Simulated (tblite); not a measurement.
**Geometry relaxation of C$_{7}$H$_{7}$NS$_{2}$**

- system: C$_{7}$H$_{7}$NS$_{2}$
- method: GFN2-xTB geometry optimisation, gas phase (tblite 0.8.0)

It belongs to a series of runs on one base structure; here: H on C replaced by NHCH3.

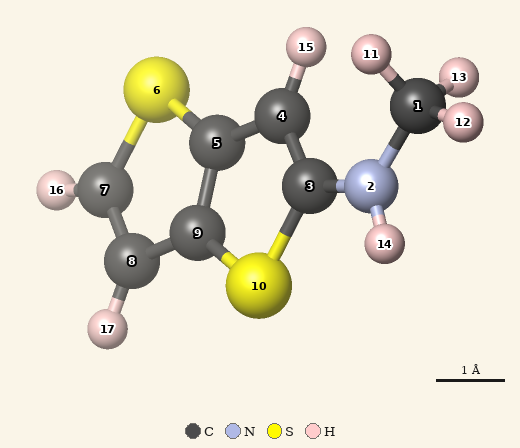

The input geometry (ball-and-stick view, seen at a tilt; atoms are numbered from 1 in the order of the input). Bond lengths as drawn: C–C 1.36 to 1.43 Å, C–H 1.08 to 1.11 Å, C–N 1.37 to 1.44 Å, C–S 1.71 to 1.75 Å and H–N 1.00 Å.

## The input
```
{"job": {"kind": "relax", "xc": "GFN2-xTB", "basis": "xTB"}, "charge": 0, "multiplicity": 1}
C     -3.179900    -0.387500     0.229200
N     -2.240800     0.345500    -0.583000
C     -0.889300     0.299500    -0.359400
C     -0.203600    -0.385000     0.594000
C      1.202100    -0.174600     0.502600
S      2.604400    -0.728100     1.365600
C      3.621900     0.191400     0.327600
C      2.947600     0.893500    -0.634100
C      1.539800     0.664400    -0.527800
S      0.123900     1.215800    -1.391200
H     -3.148500    -0.068200     1.275100
H     -4.205600    -0.195600    -0.134600
H     -3.016700    -1.462200     0.183700
H     -2.602700     0.904400    -1.335400
H     -0.661700    -1.018000     1.352400
H      4.688300     0.166500     0.502600
H      3.413800     1.523300    -1.377300
```

The first line tells a small driver script what to run in tblite; the rest is the geometry in Å.

Run on 1 CPU thread, shared host.

Command:
```bash
OMP_NUM_THREADS=1 python <driver script> task.json out
```

## What the program printed
```
step      E/eV     max force
  0    -760.58155    1.281
  1    -760.64403    0.614
  2    -760.65735    0.263
  3    -760.66230    0.154
  4    -760.66488    0.102
  5    -760.66599    0.109
  6    -760.66677    0.080
  7    -760.66739    0.070
  8    -760.66791    0.048
  9    -760.66823    0.039
 10    -760.66837    0.030
 11    -760.66844    0.021
 12    -760.66849    0.018
 13    -760.66854    0.022
 14    -760.66860    0.029
 15    -760.66867    0.026
 16    -760.66872    0.015
 17    -760.66876    0.015
 18    -760.66879    0.014
 19    -760.66882    0.014
 20    -760.66885    0.014
 21    -760.66887    0.014
 22    -760.66890    0.018
 23    -760.66894    0.021
 24    -760.66899    0.021
 25    -760.66904    0.017
 26    -760.66910    0.020
 27    -760.66918    0.031
 28    -760.66933    0.040
 29    -760.66961    0.051
 30    -760.66998    0.088
 31    -760.67053    0.105
 32    -760.67180    0.115
 33    -760.67323    0.136
 34    -760.66824    0.523
 35    -760.67636    0.167
 36    -760.67765    0.098
 37    -760.67958    0.120
 38    -760.68022    0.091
 39    -760.68184    0.071
 40    -760.68251    0.074
 41    -760.68329    0.076
 42    -760.68398    0.073
 43    -760.68500    0.073
 44    -760.68595    0.128
 45    -760.68673    0.095
 46    -760.68721    0.083
 47    -760.68752    0.040
 48    -760.68779    0.047
 49    -760.68806    0.061
 50    -760.68834    0.057
 51    -760.68863    0.046
 52    -760.68892    0.037
 53    -760.68919    0.053
 54    -760.68949    0.055
 55    -760.68985    0.050
 56    -760.69029    0.062
 57    -760.69074    0.051
 58    -760.69113    0.040
 59    -760.69143    0.039
 60    -760.69169    0.038
 61    -760.69199    0.042
 62    -760.69230    0.039
 63    -760.69253    0.034
 64    -760.69267    0.032
 65    -760.69277    0.029
 66    -760.69290    0.029
 67    -760.69305    0.032
 68    -760.69321    0.034
 69    -760.69334    0.036
 70    -760.69346    0.030
 71    -760.69359    0.028
 72    -760.69371    0.027
 73    -760.69380    0.018
 74    -760.69386    0.019
 75    -760.69394    0.022
 76    -760.69405    0.028
 77    -760.69420    0.025
 78    -760.69434    0.028
 79    -760.69445    0.022
 80    -760.69454    0.024
 81    -760.69464    0.023
 82    -760.69474    0.018
 83    -760.69482    0.024
 84    -760.69488    0.016
 85    -760.69493    0.017
 86    -760.69497    0.015
 87    -760.69500    0.014
 88    -760.69503    0.013
 89    -760.69505    0.012
 90    -760.69508    0.011
 91    -760.69511    0.012
 92    -760.69514    0.013
 93    -760.69517    0.011
 94    -760.69519    0.009
```

## Trajectory as extended XYZ (Å, eV, eV/Å), 6 of the 95 frames kept, from step=0 to step=94
```
17
Properties=species:S:1:pos:R:3:forces:R:3 step=0 energy=-760.58155
C    -3.1799   -0.3875    0.2292   -0.6570   0.3120  -0.1770
N    -2.2408    0.3455   -0.5830    0.0360  -0.2670   0.3050
C    -0.8893    0.2995   -0.3594   -0.9550  -0.2440   0.2120
C    -0.2036   -0.3850    0.5940    0.1830  -0.7080   0.9510
C     1.2021   -0.1746    0.5026   -0.7500  -0.3010   0.2280
S     2.6044   -0.7281    1.3656   -0.5120  -0.0690   0.0410
C     3.6219    0.1914    0.3276    0.1750   0.5390  -0.6030
C     2.9476    0.8935   -0.6341   -0.3140  -0.2890   0.2430
C     1.5398    0.6644   -0.5278    1.0860   0.5180  -0.4390
S     0.1239    1.2158   -1.3912    0.9290   0.5270  -0.5790
H    -3.1485   -0.0682    1.2751    0.1420  -0.0100   0.0060
H    -4.2056   -0.1956   -0.1346    0.4900  -0.0320   0.0760
H    -3.0167   -1.4622    0.1837    0.1790  -0.1360  -0.0130
H    -2.6027    0.9044   -1.3354    0.1890  -0.0070   0.0270
H    -0.6617   -1.0180    1.3524    0.1680   0.2770  -0.3580
H     4.6883    0.1665    0.5026   -0.2950   0.0210  -0.0840
H     3.4138    1.5233   -1.3773   -0.0930  -0.1290   0.1650
17
Properties=species:S:1:pos:R:3:forces:R:3 step=19 energy=-760.66882
C    -3.1824   -0.3851    0.2317    0.0020  -0.0010   0.0010
N    -2.2377    0.3364   -0.5766    0.0060  -0.0030  -0.0060
C    -0.8983    0.2925   -0.3509    0.0060   0.0080  -0.0080
C    -0.2118   -0.3974    0.6095   -0.0020   0.0030  -0.0040
C     1.1773   -0.1732    0.4966   -0.0050   0.0000   0.0000
S     2.5667   -0.7222    1.3635    0.0030   0.0050  -0.0080
C     3.6073    0.1997    0.3216    0.0000   0.0000   0.0010
C     2.9366    0.8899   -0.6354   -0.0010  -0.0030   0.0060
C     1.5491    0.6750   -0.5330    0.0030   0.0000  -0.0010
S     0.1511    1.2275   -1.4068    0.0010  -0.0010   0.0030
H    -3.1236   -0.0685    1.2774    0.0000   0.0010   0.0110
H    -4.1860   -0.1925   -0.1373   -0.0060  -0.0030   0.0030
H    -2.9901   -1.4611    0.1864    0.0020  -0.0110   0.0040
H    -2.5691    0.9089   -1.3313    0.0000   0.0040   0.0020
H    -0.6625   -1.0267    1.3523   -0.0040   0.0070  -0.0110
H     4.6640    0.1645    0.4952   -0.0050   0.0020  -0.0010
H     3.4025    1.5175   -1.3729    0.0010  -0.0090   0.0090
17
Properties=species:S:1:pos:R:3:forces:R:3 step=38 energy=-760.68022
C    -3.1437   -0.4013    0.2410    0.0170   0.0230  -0.0450
N    -2.2444    0.2375   -0.6891   -0.0010   0.0720  -0.0550
C    -0.9097    0.2973   -0.4001    0.0350  -0.0440  -0.0120
C    -0.2324   -0.3834    0.5718   -0.0020  -0.0160   0.0080
C     1.1557   -0.1561    0.4806   -0.0150  -0.0110   0.0130
S     2.5231   -0.7211    1.3687    0.0080   0.0140  -0.0180
C     3.5859    0.1880    0.3405   -0.0060   0.0130   0.0070
C     2.9356    0.8876   -0.6251    0.0170   0.0060   0.0090
C     1.5422    0.6917   -0.5436    0.0350  -0.0040   0.0150
S     0.1517    1.2493   -1.4317    0.0070  -0.0600   0.0410
H    -3.0327   -0.0156    1.2603   -0.0220   0.0200   0.0030
H    -4.1655   -0.2440   -0.0913   -0.0290  -0.0100  -0.0030
H    -2.9363   -1.4722    0.2485   -0.0180  -0.0320   0.0510
H    -2.6177    1.0007   -1.2322    0.0420   0.0080   0.0450
H    -0.6845   -1.0149    1.3110   -0.0210  -0.0150  -0.0110
H     4.6391    0.1376    0.5361   -0.0280   0.0280  -0.0470
H     3.4266    1.5041   -1.3554   -0.0200   0.0100   0.0000
17
Properties=species:S:1:pos:R:3:forces:R:3 step=56 energy=-760.69029
C    -3.1658   -0.3791    0.2335    0.0070   0.0220  -0.0080
N    -2.2354    0.2251   -0.6902    0.0040   0.0080  -0.0030
C    -0.8978    0.2532   -0.3938   -0.0090  -0.0040  -0.0030
C    -0.2166   -0.4342    0.5710   -0.0200   0.0030  -0.0150
C     1.1720   -0.1938    0.4800   -0.0340  -0.0140  -0.0050
S     2.5572   -0.7279    1.3640   -0.0260   0.0100  -0.0310
C     3.5965    0.2112    0.3381    0.0100   0.0040  -0.0140
C     2.9292    0.8951   -0.6257    0.0060   0.0260   0.0110
C     1.5435    0.6652   -0.5408    0.0070  -0.0030   0.0190
S     0.1534    1.2143   -1.4257   -0.0210  -0.0440   0.0390
H    -3.1077    0.0590    1.2369   -0.0110   0.0000   0.0050
H    -4.1721   -0.2446   -0.1559   -0.0060  -0.0340   0.0220
H    -2.9559   -1.4475    0.3065    0.0040   0.0260   0.0090
H    -2.5776    1.0393   -1.1789    0.0270  -0.0130  -0.0050
H    -0.6718   -1.0727    1.3044    0.0180   0.0150  -0.0280
H     4.6513    0.1897    0.5232    0.0060   0.0000   0.0030
H     3.3906    1.5329   -1.3563    0.0370  -0.0030   0.0040
17
Properties=species:S:1:pos:R:3:forces:R:3 step=75 energy=-760.69394
C    -3.1644   -0.3583    0.2508   -0.0020  -0.0040   0.0010
N    -2.2413    0.2222   -0.6950    0.0070  -0.0210   0.0040
C    -0.9004    0.2390   -0.4115   -0.0040   0.0000   0.0100
C    -0.2164   -0.4627    0.5402    0.0080  -0.0050  -0.0040
C     1.1708   -0.2173    0.4532    0.0020   0.0030   0.0130
S     2.5514   -0.7525    1.3425   -0.0130  -0.0160  -0.0080
C     3.5925    0.2124    0.3442    0.0010   0.0110  -0.0030
C     2.9292    0.9094   -0.6128   -0.0100  -0.0050  -0.0160
C     1.5443    0.6625   -0.5491   -0.0120  -0.0020   0.0130
S     0.1509    1.2109   -1.4315    0.0020   0.0090   0.0190
H    -3.1472    0.1433    1.2264   -0.0020   0.0080  -0.0160
H    -4.1685   -0.2996   -0.1629    0.0010   0.0020   0.0080
H    -2.9095   -1.4081    0.3974    0.0020   0.0050  -0.0030
H    -2.5782    1.0392   -1.1822    0.0040   0.0000  -0.0110
H    -0.6648   -1.1157    1.2638   -0.0020   0.0120  -0.0060
H     4.6452    0.1982    0.5409    0.0120   0.0010   0.0030
H     3.3995    1.5623   -1.3242    0.0040   0.0040  -0.0070
17
Properties=species:S:1:pos:R:3:forces:R:3 step=94 energy=-760.69519
C    -3.1715   -0.3447    0.2550   -0.0020  -0.0010   0.0010
N    -2.2368    0.2004   -0.7006   -0.0040   0.0010   0.0000
C    -0.8988    0.2307   -0.4048    0.0000  -0.0080  -0.0050
C    -0.2106   -0.4790    0.5378    0.0030   0.0020  -0.0020
C     1.1750   -0.2233    0.4550    0.0030   0.0000   0.0000
S     2.5625   -0.7773    1.3213   -0.0040   0.0000   0.0050
C     3.5966    0.2088    0.3355    0.0010  -0.0010  -0.0020
C     2.9262    0.9224   -0.6042   -0.0020   0.0000  -0.0030
C     1.5420    0.6744   -0.5337   -0.0020   0.0010   0.0010
S     0.1451    1.2322   -1.4030    0.0010   0.0040   0.0020
H    -3.1786    0.2059    1.2034    0.0010   0.0000   0.0030
H    -4.1683   -0.3179   -0.1789   -0.0020   0.0030  -0.0020
H    -2.9086   -1.3827    0.4573    0.0020  -0.0010   0.0010
H    -2.5681    1.0022   -1.2168    0.0030  -0.0020   0.0000
H    -0.6556   -1.1462    1.2503    0.0000   0.0030  -0.0030
H     4.6509    0.1912    0.5237    0.0040  -0.0020   0.0040
H     3.3916    1.5879   -1.3073   -0.0010   0.0020  -0.0020
```

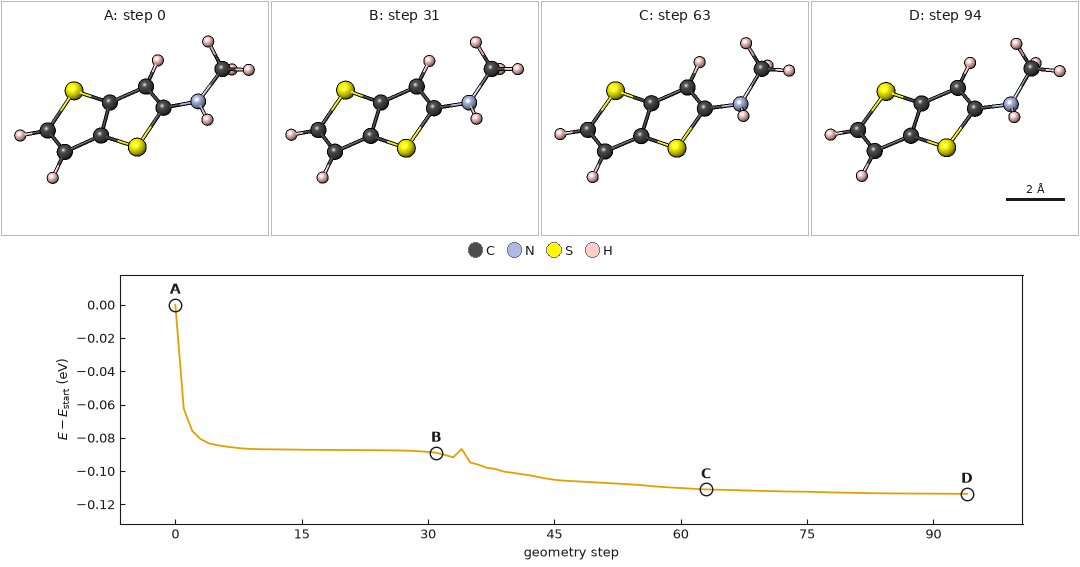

Frames of the relaxation (ball-and-stick view, seen at a tilt) above the curves, on which the letters mark them (steps are counted from 0).

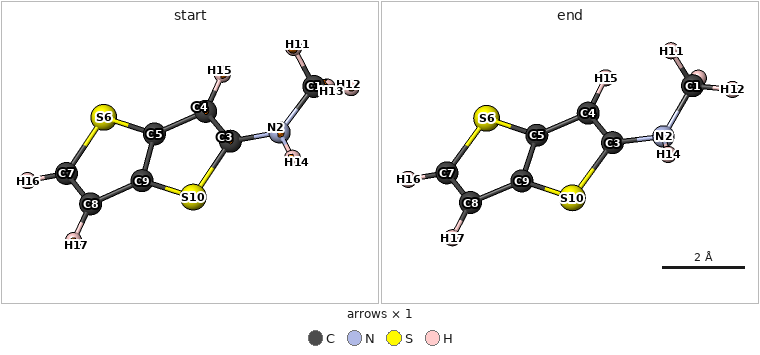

Before (left) and after (right) the relaxation, at one scale (ball-and-stick view, seen at a tilt). The orange arrows give the displacements, at true length. Over 94 geometry steps the energy falls by 0.114 eV. Largest force component: 1.1 eV/Å at the start, 0.008 eV/Å at the end. The atom that moves furthest after the best rigid fit is H13 (0.31 Å). By element the largest moves are H 0.31 Å, N 0.19 Å, C 0.11 Å, S 0.08 Å. Among the contacts that change: C3–S10 1.712 → 1.758 Å, C8–C9 1.430 → 1.408 Å, C1–H12 1.105 → 1.087 Å, C4–H15 1.089 → 1.073 Å. Among the angles that change: C3–N2–H14 119.7° → 114.4°, N2–C1–H13 112.4° → 109.0°, C1–N2–H14 118.0° → 115.2°. (Atoms are counted from 1 in the order of the input.)

## Key numbers

| quantity | value |
| --- | --- |
| outcome | converged |
| total energy | −760.6952 eV |
| wall time | 2.5 s |
| peak memory | 0.18 GiB |

Hardware used: one thread of Intel Xeon at 2.5 GHz. The machine was shared with other jobs.
